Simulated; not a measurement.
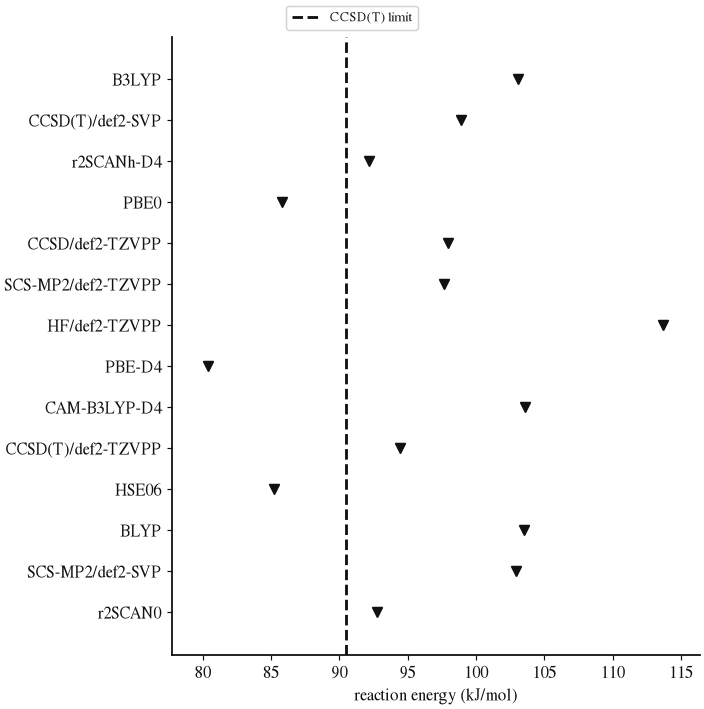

Electronic reaction energy of SiNH₄F (N[SiH2]F) + H₂S (S) → SiNH₅S (N[SiH2]S) + HF (F) (SMILES in brackets) at several levels (functionals in def2-TZVPP unless a basis is named), isolated molecules at PBE0-D4 triple-zeta geometries, minima by their frequencies, no zero-point or thermal terms. The line is frozen-core CCSD(T) at the basis limit (MP2 extrapolated from triple and quadruple zeta, plus CCSD(T) less MP2 in a smaller set). No dispersion term is added to B3LYP, PBE0, HSE06, BLYP and r2SCAN0. The distance of CCSD(T)/def2-SVP, CCSD/def2-TZVPP, SCS-MP2/def2-TZVPP, CCSD(T)/def2-TZVPP and SCS-MP2/def2-SVP to the limit includes basis error.

### What range do the values span, the line included?

From 80.4 kJ/mol (PBE-D4) to 113.7 kJ/mol (HF/def2-TZVPP).

### Give the values.

```tsv
level	kJ/mol	less CCSD(T) limit
B3LYP	103.1	12.6
CCSD(T)/def2-SVP	98.9	8.4
r2SCANh-D4	92.1	1.6
PBE0	85.8	−4.7
CCSD/def2-TZVPP	97.9	7.4
SCS-MP2/def2-TZVPP	97.7	7.2
HF/def2-TZVPP	113.7	23.2
PBE-D4	80.4	−10.1
CAM-B3LYP-D4	103.6	13.1
CCSD(T)/def2-TZVPP	94.4	3.9
HSE06	85.2	−5.3
BLYP	103.5	13.0
SCS-MP2/def2-SVP	102.9	12.4
r2SCAN0	92.7	2.2
CCSD(T) limit	90.5	0.0
```
